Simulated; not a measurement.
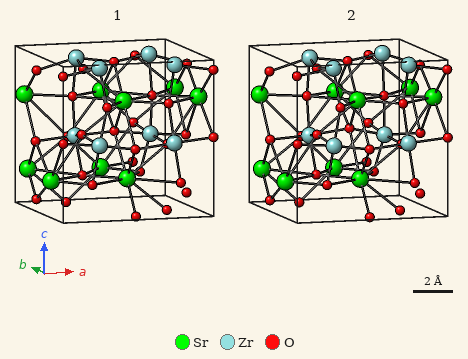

Two geometries of a defect cell of composition Sr8Zr8O25 (cell charge +1), drawn at one scale. One is the start of a relaxation, the other its converged end. Style: ball-and-stick. Shown: the cell of the calculation (origin shifted), slightly off an axis.

Level of theory: DFT, HSE06, PAW, plane waves. Settings: plane-wave cutoff 420 eV; k-point mesh 1 × 1 × 1; mesh shifted by (0.25, 0.25, 0.25); collinear spin; atoms relaxed in a fixed cell; force threshold 0.03 eV/Å; at most 80 steps.

Which geometry has the lower energy?

Answer. Structure 2 is the relaxed one. An O atom moves most: 0.17 Å along [2 1 3]. By element the largest moves are O 0.17 Å, Sr 0.07 Å, Zr 0.06 Å. The lattice vectors keep their values. Among the contacts that change: O–Sr 2.846 → 3.010 Å, O–Sr 2.933 → 2.783 Å, O–Sr 2.701 → 2.834 Å, O–Sr 3.168 → 3.286 Å. Bond angles that change, for instance: O–Zr–O 177.3° → 168.1°, O–Zr–O 81.3° → 72.6°, Sr–O–Zr 94.2° → 87.8°. The energy falls by 0.148 eV per cell of the calculation in 7 geometry steps. The largest force component goes from 0.71 to 0.03 eV/Å. Cost: 29 s on 1 × NVIDIA GB200 with 8 threads of Arm Neoverse-V2, peak memory 2.5 GiB.

Limits of the set-up: the periodic images lie only 8.3 Å apart, so the values are limited by the cell's size; the cell is charged, on a uniform background, and energies carry no finite-size correction.
